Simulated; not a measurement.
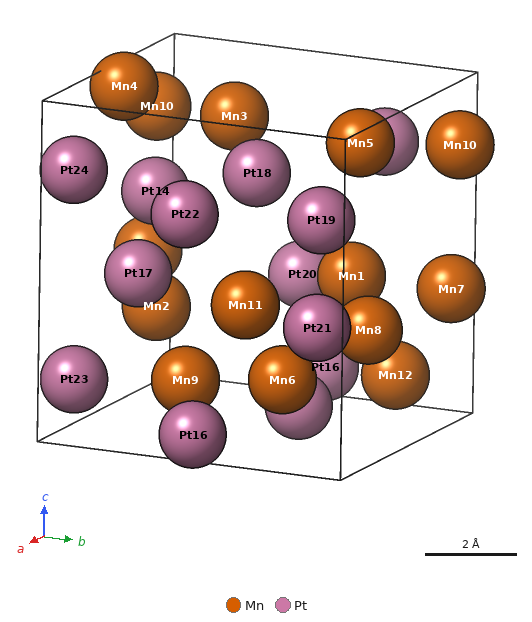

*The input geometry (spheres-only view of the cell of the calculation, seen slightly off an axis; atoms are numbered from 1 in the order of the input).*

# Molecular dynamics of MnPt (part 1 of 3)

System: MnPt (disordered cell, 24 atoms in the cell).
Method: DFT PBE, scalar-relativistic, plane waves, PAW, no spin polarisation.

It belongs to a series of runs on one base structure; here: Langevin dynamics at 1920 K from the last frame before. Figures and captions count atoms from 1; the log counts them from 0 in places.

What the program printed:
```
Warning: scf.convergence.dr2_threshold = 1e-5 eV is looser than this run's default, which is 1e-7 eV or tighter. The error in the forces grows as the threshold's square root, so leave the key out unless less accurate forces are enough
Warning: output.stress: scf.convergence.dr2_threshold = 1e-5 eV is looser than the 2.4e-9 eV advised for a printed stress (1e-10 eV for each atom of the cell: 24). What an SCF threshold leaves in a stress goes as its square root, and in the free energy as the threshold itself, and one threshold admits the most on a small cell: of the crystals measured, under no hybrid functional and no lock of the moments, on runs that ended without the residual-converged pass, on stresses that held no estimate of that error, the worst erred by over 100 MPa in a component at 1e-7 eV an atom and by under 5 at 1e-10. Set scf.convergence.dr2_threshold to 2.4e-9 eV or tighter. The threshold is an SCF's pass mark: one that does not reach it within its budget of iterations ends unconverged, or closes short of it on a stop that the run arms, and scf.convergence.dr2_threshold's page says what that costs each kind of run
band count auto-derived: 243 (N_el = 396.0; filled up to band 198; 238 by the electrons, moments and atoms)
Engine: dft, aarch64-unknown-linux-gnu
Pseudopotentials: kind: paw
Pseudopotential: Mn, paw, valence charge 15, recommended cutoff 420 eV (normal), Mn.paw
Pseudopotential: Pt, paw, valence charge 18, recommended cutoff 420 eV (normal), Pt.paw
Functional definition: PBE
  parameter kappa = 0.804
  parameter beta = 0.06672455060314922
  exchange = pbe_x(kappa = kappa, mu = beta*pi^2/3)
  correlation = pbe_c(beta = beta)
Crystal: 24 atoms, lattice volume = 421.147 Å³
Basis set: ecut = 420 eV, 8241 PW (Γ)
Bands: 243, of which v1, the nominal top of the filled ones, is band 198 counted from 1 (197 counted from 0)
Symmetry: 1 space group operations
k-points: 1
Non-local potential: Mn, projectors of the file, l = 0: 3, l = 1: 2, l = 2: 3, l = 3: 1
Non-local potential: Pt, projectors of the file, l = 0: 3, l = 1: 2, l = 2: 2, l = 3: 1
PAW form: soft (Blöchl's): semilocal exchange-correlation on the pseudo side does not see the compensation charge
PAW one-centre angular grid: Mn, 590 points (default); XC on 64 Gauss nodes
PAW one-centre angular grid: Pt, 590 points (default); XC on 64 Gauss nodes
Initial density: superposition of atomic densities (neutral atoms: chi_scale 0, normalization atom), corrected by the library's trained network
Initial wavefunctions: pseudopotential atomic-orbital guess
Functional: x = pbe(κ = 0.804, μ = 0.2195149727645171), c = pbe(β = 0.06672455060314922)
SCF iter   1: F=—  HF=-197044.518097 eV  |F-HF|=—  |Δ(HF+E_count)|=         —  Δρ=2.89e-2  dr2=5.74e0  ethr=1.77e-3  ⟨swp⟩=5.0  Hψ=801  notcnv=0
preconditioner: auto → LDOS  [metal: Δε(μ)=0.073 eV  Ē_g=4.575 eV  σ=0.166 eV  W_gap=0.11  n_scr=144 (ndim 8)  ℏωp=25.8 eV  f_vac=0.021  D(μ)=39.22/eV (n_scr^D=474)  β→1.0]
SCF iter   2: F=—  HF=-197044.413584 eV  |F-HF|=—  |Δ(HF+E_count)|=   1.05e-1  Δρ=1.12e-2  dr2=3.19e-1  ethr=1.45e-3  ⟨swp⟩=2.0  Hψ=288  notcnv=0
SCF iter   3: F=—  HF=-197044.378342 eV  |F-HF|=—  |Δ(HF+E_count)|=   3.52e-2  Δρ=6.33e-3  dr2=1.26e-1  ethr=8.05e-5  ⟨swp⟩=3.0  Hψ=516  notcnv=0
SCF iter   4: F=—  HF=-197044.362529 eV  |F-HF|=—  |Δ(HF+E_count)|=   1.58e-2  Δρ=1.40e-3  dr2=8.17e-3  ethr=3.19e-5  ⟨swp⟩=1.0  Hψ=243  notcnv=0
SCF iter   5: F=—  HF=-197044.361131 eV  |F-HF|=—  |Δ(HF+E_count)|=   1.40e-3  Δρ=2.84e-4  dr2=3.24e-4  ethr=2.06e-6  ⟨swp⟩=1.0  Hψ=243  notcnv=0
SCF iter   6: F=—  HF=-197044.361189 eV  |F-HF|=—  |Δ(HF+E_count)|=   5.81e-5  Δρ=1.47e-4  dr2=9.53e-5  ethr=8.19e-8  ⟨swp⟩=2.0  Hψ=255  notcnv=0
SCF iter   7: F=—  HF=-197044.361191 eV  |F-HF|=—  |Δ(HF+E_count)|=   1.52e-6  Δρ=5.62e-5  dr2=1.58e-5  ethr=2.41e-8  ⟨swp⟩=1.0  Hψ=243  notcnv=0
SCF iter   8: F=-197044.361189 eV  HF=-197044.361191 eV  |F-HF|=1.46e-6  |Δ(HF+E_count)|=   2.39e-7  Δρ=1.86e-5  dr2=1.69e-6  ethr=2.53e-9  ⟨swp⟩=4.0  Hψ=650  notcnv=0
SCF 1 converged in 8 iterations: F = -197044.361189 eV  dr2 = 1.69e-6
  greatest PAW one-centre occupation: 1.000 electrons in one spin orbital (limit 2), on the Mn atom at site 5 (counted from 0), in its partial waves of l = 1
md step     0: t =     0.00 fs  T =  1840.0 K  F+E_penalty+E_count = -197044.36118931 eV  E_kin = 5.708122 eV  P_inst = -4.5543 GPa  (8 SCF iters)
Initial density: handed on by an earlier stage of this run
Initial wavefunctions: those handed on with the density
iter 1 solved again at ethr=2.77e-4 eV; its pass at ethr=3.10e-3 eV (dr2=1.10e0 eV) is discarded
SCF iter   1: F=—  HF=-197044.096584 eV  |F-HF|=—  |Δ(HF+E_count)|=         —  Δρ=1.21e-2  dr2=1.11e0  ethr=2.77e-4  ⟨swp⟩=1.0  Hψ=939  notcnv=0
preconditioner: auto → LDOS  [metal: Δε(μ)=0.055 eV  Ē_g=4.568 eV  σ=0.166 eV  W_gap=0.08  n_scr=144 (ndim 8)  ℏωp=25.8 eV  f_vac=0.020  D(μ)=40.34/eV (n_scr^D=494)  β→1.0]
SCF iter   2: F=—  HF=-197044.086800 eV  |F-HF|=—  |Δ(HF+E_count)|=   9.78e-3  Δρ=6.37e-3  dr2=2.24e-1  ethr=2.77e-4  ⟨swp⟩=2.0  Hψ=319  notcnv=0
SCF iter   3: F=—  HF=-197044.049985 eV  |F-HF|=—  |Δ(HF+E_count)|=   3.68e-2  Δρ=9.72e-4  dr2=4.17e-3  ethr=5.66e-5  ⟨swp⟩=2.0  Hψ=344  notcnv=0
SCF iter   4: F=—  HF=-197044.048890 eV  |F-HF|=—  |Δ(HF+E_count)|=   1.09e-3  Δρ=6.23e-4  dr2=1.80e-3  ethr=1.05e-6  ⟨swp⟩=3.0  Hψ=430  notcnv=0
SCF iter   5: F=—  HF=-197044.048827 eV  |F-HF|=—  |Δ(HF+E_count)|=   6.36e-5  Δρ=2.11e-4  dr2=2.75e-4  ethr=4.54e-7  ⟨swp⟩=1.0  Hψ=243  notcnv=0
SCF iter   6: F=—  HF=-197044.048838 eV  |F-HF|=—  |Δ(HF+E_count)|=   1.08e-5  Δρ=8.71e-5  dr2=3.09e-5  ethr=6.94e-8  ⟨swp⟩=1.0  Hψ=243  notcnv=0
SCF iter   7: F=-197044.048835 eV  HF=-197044.048836 eV  |F-HF|=1.29e-6  |Δ(HF+E_count)|=   1.57e-6  Δρ=1.89e-5  dr2=1.63e-6  ethr=2.53e-9  ⟨swp⟩=4.0  Hψ=662  notcnv=0
SCF 2 converged in 7 iterations: F = -197044.048835 eV  dr2 = 1.63e-6
md step     1: t =     3.00 fs  T =  1771.7 K  F+E_penalty+E_count = -197044.04883484 eV  E_kin = 5.496151 eV  P_inst = -4.0633 GPa  (7 SCF iters)
[... from here on the SCF iterations and repeated set-up lines of each step are left out, up to the last step ...]
SCF 3 converged in 7 iterations: F = -197043.793511 eV  dr2 = 1.56e-6
md step     2: t =     6.00 fs  T =  1734.1 K  F+E_penalty+E_count = -197043.79351137 eV  E_kin = 5.379652 eV  P_inst = -3.6574 GPa  (7 SCF iters)
SCF 4 converged in 7 iterations: F = -197043.624131 eV  dr2 = 1.67e-6
md step     3: t =     9.00 fs  T =  1740.5 K  F+E_penalty+E_count = -197043.62413065 eV  E_kin = 5.399567 eV  P_inst = -3.3739 GPa  (7 SCF iters)
SCF 5 converged in 7 iterations: F = -197043.576582 eV  dr2 = 1.99e-6
md step     4: t =    12.00 fs  T =  1675.9 K  F+E_penalty+E_count = -197043.57658222 eV  E_kin = 5.198937 eV  P_inst = -3.3432 GPa  (7 SCF iters)
SCF 6 converged in 5 iterations: F = -197043.646983 eV  dr2 = 6.82e-6
md step     5: t =    15.00 fs  T =  1737.5 K  F+E_penalty+E_count = -197043.64698345 eV  E_kin = 5.390238 eV  P_inst = -3.4008 GPa  (5 SCF iters)
SCF 7 converged in 5 iterations: F = -197043.806621 eV  dr2 = 6.76e-6
md step     6: t =    18.00 fs  T =  1816.5 K  F+E_penalty+E_count = -197043.80662141 eV  E_kin = 5.635321 eV  P_inst = -3.5986 GPa  (5 SCF iters)
SCF 8 converged in 5 iterations: F = -197044.039437 eV  dr2 = 5.06e-6
md step     7: t =    21.00 fs  T =  1814.9 K  F+E_penalty+E_count = -197044.03943747 eV  E_kin = 5.630190 eV  P_inst = -3.9744 GPa  (5 SCF iters)
SCF 9 converged in 5 iterations: F = -197044.320401 eV  dr2 = 2.29e-6
md step     8: t =    24.00 fs  T =  1904.8 K  F+E_penalty+E_count = -197044.32040115 eV  E_kin = 5.909055 eV  P_inst = -4.3300 GPa  (5 SCF iters)
SCF 10 converged in 6 iterations: F = -197044.605805 eV  dr2 = 6.68e-7
md step     9: t =    27.00 fs  T =  1998.6 K  F+E_penalty+E_count = -197044.60580532 eV  E_kin = 6.200013 eV  P_inst = -4.6988 GPa  (6 SCF iters)
SCF 11 converged in 7 iterations: F = -197044.881976 eV  dr2 = 2.72e-6
md step    10: t =    30.00 fs  T =  2078.2 K  F+E_penalty+E_count = -197044.88197645 eV  E_kin = 6.447064 eV  P_inst = -5.0999 GPa  (7 SCF iters)
SCF 12 converged in 5 iterations: F = -197045.137039 eV  dr2 = 9.12e-6
md step    11: t =    33.00 fs  T =  2086.9 K  F+E_penalty+E_count = -197045.13703939 eV  E_kin = 6.474061 eV  P_inst = -5.5759 GPa  (5 SCF iters)
SCF 13 converged in 6 iterations: F = -197045.353410 eV  dr2 = 6.32e-7
md step    12: t =    36.00 fs  T =  2224.8 K  F+E_penalty+E_count = -197045.35340988 eV  E_kin = 6.901859 eV  P_inst = -5.9593 GPa  (6 SCF iters)
SCF 14 converged in 6 iterations: F = -197045.523906 eV  dr2 = 1.41e-6
md step    13: t =    39.00 fs  T =  2275.2 K  F+E_penalty+E_count = -197045.52390617 eV  E_kin = 7.058330 eV  P_inst = -6.3970 GPa  (6 SCF iters)
SCF 15 converged in 5 iterations: F = -197045.657900 eV  dr2 = 6.10e-6
md step    14: t =    42.00 fs  T =  2232.1 K  F+E_penalty+E_count = -197045.65790018 eV  E_kin = 6.924506 eV  P_inst = -6.8880 GPa  (5 SCF iters)
SCF 16 converged in 5 iterations: F = -197045.775552 eV  dr2 = 4.00e-6
md step    15: t =    45.00 fs  T =  2388.2 K  F+E_penalty+E_count = -197045.77555248 eV  E_kin = 7.408685 eV  P_inst = -7.2011 GPa  (5 SCF iters)
SCF 17 converged in 6 iterations: F = -197045.865678 eV  dr2 = 1.48e-6
md step    16: t =    48.00 fs  T =  2508.1 K  F+E_penalty+E_count = -197045.86567793 eV  E_kin = 7.780774 eV  P_inst = -7.4919 GPa  (6 SCF iters)
SCF 18 converged in 5 iterations: F = -197045.929506 eV  dr2 = 8.32e-6
md step    17: t =    51.00 fs  T =  2593.1 K  F+E_penalty+E_count = -197045.92950626 eV  E_kin = 8.044295 eV  P_inst = -7.7583 GPa  (5 SCF iters)
SCF 19 converged in 5 iterations: F = -197045.967072 eV  dr2 = 8.54e-6
md step    18: t =    54.00 fs  T =  2624.0 K  F+E_penalty+E_count = -197045.96707172 eV  E_kin = 8.140175 eV  P_inst = -8.0109 GPa  (5 SCF iters)
SCF 20 converged in 5 iterations: F = -197045.976698 eV  dr2 = 4.72e-6
md step    19: t =    57.00 fs  T =  2575.7 K  F+E_penalty+E_count = -197045.97669778 eV  E_kin = 7.990367 eV  P_inst = -8.2639 GPa  (5 SCF iters)
SCF 21 converged in 7 iterations: F = -197045.959548 eV  dr2 = 4.91e-6
md step    20: t =    60.00 fs  T =  2700.1 K  F+E_penalty+E_count = -197045.95954759 eV  E_kin = 8.376509 eV  P_inst = -8.3263 GPa  (7 SCF iters)
SCF 22 converged in 6 iterations: F = -197045.916977 eV  dr2 = 2.06e-6
md step    21: t =    63.00 fs  T =  2575.5 K  F+E_penalty+E_count = -197045.91697727 eV  E_kin = 7.989841 eV  P_inst = -8.5037 GPa  (6 SCF iters)
SCF 23 converged in 5 iterations: F = -197045.840532 eV  dr2 = 3.58e-6
md step    22: t =    66.00 fs  T =  2655.0 K  F+E_penalty+E_count = -197045.84053197 eV  E_kin = 8.236439 eV  P_inst = -8.3985 GPa  (5 SCF iters)
SCF 24 converged in 5 iterations: F = -197045.733300 eV  dr2 = 3.71e-6
md step    23: t =    69.00 fs  T =  2565.6 K  F+E_penalty+E_count = -197045.73329987 eV  E_kin = 7.959181 eV  P_inst = -8.3364 GPa  (5 SCF iters)
SCF 25 converged in 5 iterations: F = -197045.607101 eV  dr2 = 9.72e-6
md step    24: t =    72.00 fs  T =  2519.7 K  F+E_penalty+E_count = -197045.60710135 eV  E_kin = 7.816652 eV  P_inst = -8.2053 GPa  (5 SCF iters)
SCF 26 converged in 5 iterations: F = -197045.490628 eV  dr2 = 9.14e-6
md step    25: t =    75.00 fs  T =  2294.8 K  F+E_penalty+E_count = -197045.49062776 eV  E_kin = 7.118985 eV  P_inst = -8.1942 GPa  (5 SCF iters)
SCF 27 converged in 5 iterations: F = -197045.398799 eV  dr2 = 5.99e-6
md step    26: t =    78.00 fs  T =  2279.1 K  F+E_penalty+E_count = -197045.39879919 eV  E_kin = 7.070429 eV  P_inst = -7.9816 GPa  (5 SCF iters)
SCF 28 converged in 6 iterations: F = -197045.322576 eV  dr2 = 1.37e-6
md step    27: t =    81.00 fs  T =  2136.9 K  F+E_penalty+E_count = -197045.32257639 eV  E_kin = 6.629127 eV  P_inst = -7.8685 GPa  (6 SCF iters)
SCF 29 converged in 5 iterations: F = -197045.254155 eV  dr2 = 6.65e-6
md step    28: t =    84.00 fs  T =  2033.5 K  F+E_penalty+E_count = -197045.25415499 eV  E_kin = 6.308414 eV  P_inst = -7.7489 GPa  (5 SCF iters)
SCF 30 converged in 5 iterations: F = -197045.235956 eV  dr2 = 6.45e-6
md step    29: t =    87.00 fs  T =  1943.6 K  F+E_penalty+E_count = -197045.23595607 eV  E_kin = 6.029474 eV  P_inst = -7.6738 GPa  (5 SCF iters)
SCF 31 converged in 7 iterations: F = -197045.270470 eV  dr2 = 5.55e-6
md step    30: t =    90.00 fs  T =  1972.2 K  F+E_penalty+E_count = -197045.27047038 eV  E_kin = 6.118246 eV  P_inst = -7.5725 GPa  (7 SCF iters)
SCF 32 converged in 5 iterations: F = -197045.319619 eV  dr2 = 4.37e-6
md step    31: t =    93.00 fs  T =  1900.2 K  F+E_penalty+E_count = -197045.31961912 eV  E_kin = 5.894844 eV  P_inst = -7.5568 GPa  (5 SCF iters)
SCF 33 converged in 6 iterations: F = -197045.355313 eV  dr2 = 1.62e-6
md step    32: t =    96.00 fs  T =  1915.8 K  F+E_penalty+E_count = -197045.35531278 eV  E_kin = 5.943228 eV  P_inst = -7.3903 GPa  (6 SCF iters)
SCF 34 converged in 5 iterations: F = -197045.349339 eV  dr2 = 2.23e-6
md step    33: t =    99.00 fs  T =  1897.1 K  F+E_penalty+E_count = -197045.34933868 eV  E_kin = 5.885241 eV  P_inst = -7.1789 GPa  (5 SCF iters)
SCF 35 converged in 5 iterations: F = -197045.341426 eV  dr2 = 9.96e-6
md step    34: t =   102.00 fs  T =  1836.7 K  F+E_penalty+E_count = -197045.34142641 eV  E_kin = 5.697872 eV  P_inst = -7.0226 GPa  (5 SCF iters)
SCF 36 converged in 5 iterations: F = -197045.354536 eV  dr2 = 2.30e-6
md step    35: t =   105.00 fs  T =  1913.7 K  F+E_penalty+E_count = -197045.35453599 eV  E_kin = 5.936893 eV  P_inst = -6.7834 GPa  (5 SCF iters)
SCF 37 converged in 5 iterations: F = -197045.383224 eV  dr2 = 5.80e-6
md step    36: t =   108.00 fs  T =  1969.6 K  F+E_penalty+E_count = -197045.38322356 eV  E_kin = 6.110056 eV  P_inst = -6.5731 GPa  (5 SCF iters)
SCF 38 converged in 5 iterations: F = -197045.414051 eV  dr2 = 9.52e-6
md step    37: t =   111.00 fs  T =  1944.4 K  F+E_penalty+E_count = -197045.41405109 eV  E_kin = 6.032078 eV  P_inst = -6.4026 GPa  (5 SCF iters)
SCF 39 converged in 5 iterations: F = -197045.478741 eV  dr2 = 7.61e-6
md step    38: t =   114.00 fs  T =  1910.5 K  F+E_penalty+E_count = -197045.47874089 eV  E_kin = 5.926733 eV  P_inst = -6.2905 GPa  (5 SCF iters)
SCF 40 converged in 6 iterations: F = -197045.590104 eV  dr2 = 3.66e-6
md step    39: t =   117.00 fs  T =  2002.4 K  F+E_penalty+E_count = -197045.59010403 eV  E_kin = 6.211819 eV  P_inst = -6.1917 GPa  (6 SCF iters)
SCF 41 converged in 7 iterations: F = -197045.716423 eV  dr2 = 2.38e-6
md step    40: t =   120.00 fs  T =  2031.0 K  F+E_penalty+E_count = -197045.71642279 eV  E_kin = 6.300727 eV  P_inst = -6.2348 GPa  (7 SCF iters)
SCF 42 converged in 5 iterations: F = -197045.876817 eV  dr2 = 5.44e-6
md step    41: t =   123.00 fs  T =  2043.4 K  F+E_penalty+E_count = -197045.87681670 eV  E_kin = 6.339056 eV  P_inst = -6.4021 GPa  (5 SCF iters)
SCF 43 converged in 5 iterations: F = -197046.097796 eV  dr2 = 5.45e-6
md step    42: t =   126.00 fs  T =  2200.3 K  F+E_penalty+E_count = -197046.09779623 eV  E_kin = 6.826008 eV  P_inst = -6.5772 GPa  (5 SCF iters)
SCF 44 converged in 5 iterations: F = -197046.350037 eV  dr2 = 1.81e-6
md step    43: t =   129.00 fs  T =  2381.7 K  F+E_penalty+E_count = -197046.35003734 eV  E_kin = 7.388581 eV  P_inst = -6.8203 GPa  (5 SCF iters)
iter 1 solved again at ethr=3.66e-4 eV; its pass at ethr=3.10e-3 eV (dr2=1.45e0 eV) is discarded
SCF iter   1: F=—  HF=-197046.657275 eV  |F-HF|=—  |Δ(HF+E_count)|=         —  Δρ=1.48e-2  dr2=1.44e0  ethr=3.66e-4  ⟨swp⟩=1.0  Hψ=955  notcnv=0
preconditioner: auto → LDOS  [metal: Δε(μ)=0.053 eV  Ē_g=4.509 eV  σ=0.166 eV  W_gap=0.08  n_scr=144 (ndim 8)  ℏωp=25.8 eV  f_vac=0.024  D(μ)=37.63/eV (n_scr^D=464)  β→1.0]
SCF iter   2: F=—  HF=-197046.628895 eV  |F-HF|=—  |Δ(HF+E_count)|=   2.84e-2  Δρ=7.51e-3  dr2=2.84e-1  ethr=3.65e-4  ⟨swp⟩=3.0  Hψ=363  notcnv=0
SCF iter   3: F=—  HF=-197046.592272 eV  |F-HF|=—  |Δ(HF+E_count)|=   3.66e-2  Δρ=1.86e-3  dr2=1.86e-2  ethr=7.16e-5  ⟨swp⟩=2.0  Hψ=345  notcnv=0
SCF iter   4: F=—  HF=-197046.590186 eV  |F-HF|=—  |Δ(HF+E_count)|=   2.09e-3  Δρ=8.58e-4  dr2=4.35e-3  ethr=4.69e-6  ⟨swp⟩=2.0  Hψ=347  notcnv=0
SCF iter   5: F=—  HF=-197046.589050 eV  |F-HF|=—  |Δ(HF+E_count)|=   1.14e-3  Δρ=2.24e-4  dr2=2.64e-4  ethr=1.10e-6  ⟨swp⟩=1.0  Hψ=243  notcnv=0
SCF iter   6: F=—  HF=-197046.589052 eV  |F-HF|=—  |Δ(HF+E_count)|=   1.94e-6  Δρ=7.49e-5  dr2=2.00e-5  ethr=6.67e-8  ⟨swp⟩=2.0  Hψ=251  notcnv=0
SCF iter   7: F=-197046.589048 eV  HF=-197046.589052 eV  |F-HF|=3.34e-6  |Δ(HF+E_count)|=   1.95e-7  Δρ=2.83e-5  dr2=4.04e-6  ethr=2.53e-9  ⟨swp⟩=4.0  Hψ=791  notcnv=0
SCF 45 converged in 7 iterations: F = -197046.589048 eV  dr2 = 4.04e-6
  greatest PAW one-centre occupation: 1.000 electrons in one spin orbital (limit 2), on the Pt atom at site 13 (counted from 0), in its partial waves of l = 0
md step    44: t =   132.00 fs  T =  2466.5 K  F+E_penalty+E_count = -197046.58904818 eV  E_kin = 7.651728 eV  P_inst = -7.1584 GPa  (7 SCF iters)
```

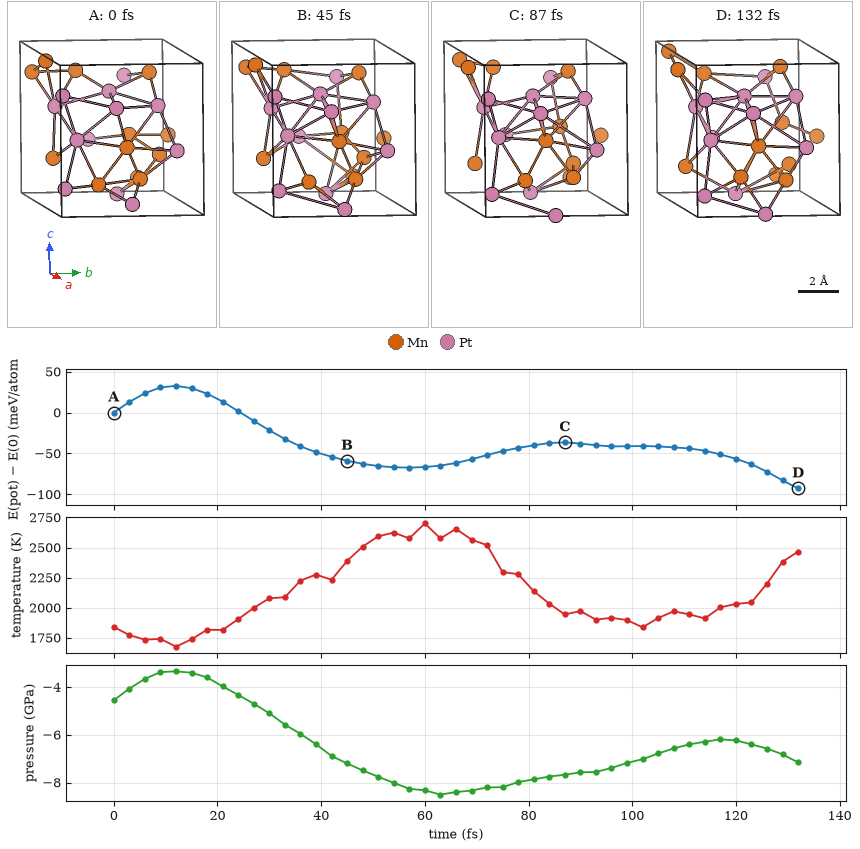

*Frames of the molecular dynamics (ball-and-stick, simulation cell, seen slightly off an axis) above the curves, on which the letters mark them.*

The trajectory kept here has 45 frames over 132 fs. The temperature starts at 1840 K, ranges from 1676 to 2700 K and averages 2122 K over the second half. The potential energy ends 92.8 meV/atom below its first value. With the common drift removed, the root-mean-square displacement is 0.63 Å, and Pt13 has moved furthest (1.28 Å).

```
SCF converged after 7 iterations
Free energy (F): -197046.589048 eV
Harris-Foulkes:  -197046.589052 eV  (|F-HF|=3.34e-6)
Internal energy: -197043.204850 eV  (E = F + TS)
E sigma→0 (E₀):  -197044.896949 eV
Entropy (-TS):   -3.384199 eV (-141.008 meV/atom)
Fermi energy:    15.123390 eV
--- Per-component energies (eV) ---
  E_band       = -6067.093577
  E_kinetic    = 11306.001874
  E_local      = -51860.982858  (includes V_loc(G=0)·N_el)
  E_nonlocal   = 5286.811554
  E_hartree    = 20800.923880
  E_xc         = -4490.136574
  E_vxc        = -5358.519643  (∫ρ·V_xc dr)
  E_paw        = -129039.200867  (= ΣΔE_a)
  E_vpaw       = -7042.312189  (= ΣTr[D̂ρ^β])
  E_aug_tail   = 0.002253  (compensation charges beyond the density's cutoff)
  E_ewald      = -49046.624112
  E_smearing   = -3.384199  (= −TS)
  E_closure    = 0.000000  (closes the sum)
  Σ components = -197046.589048   (vs F -197046.589048, Δ=0.00e0)
```

Timing: the PBE dynamics run behind this (24 atoms in its input) took 4.4 min (wall time) on 2 threads of Arm Neoverse V2, with a peak memory of 0.9 GiB. Launch command: `dft run input.yaml --threads 2 --pin off --max-ram 5120MiB --backend cpu --events-out ev --progress --plain --runs-dir out`. The host was shared, and the program was a development build.
